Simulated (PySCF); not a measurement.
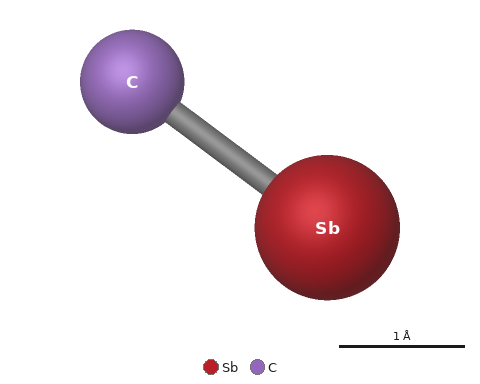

A diatomic species, drawn at its BLYP/3-21G (UKS) bond length. State: neutral, doublet. Singly occupied orbitals: σ↑. Program: PySCF 2.14.0; non-relativistic.

Give the equilibrium distance, the harmonic wavenumber and the dissociation energy to ground-configuration atoms with BLYP/3-21G (UKS); MP2/3-21G (ROHF).

The species is CSb.

```json
{"level": "BLYP/3-21G (UKS)", "r_e (Å)": "1.955", "ω_e (cm⁻¹)": "796", "D_e (eV)": "3.71"}
{"level": "MP2/3-21G (ROHF)", "r_e (Å)": "1.983", "ω_e (cm⁻¹)": "789", "D_e (eV)": "3.04"}
```
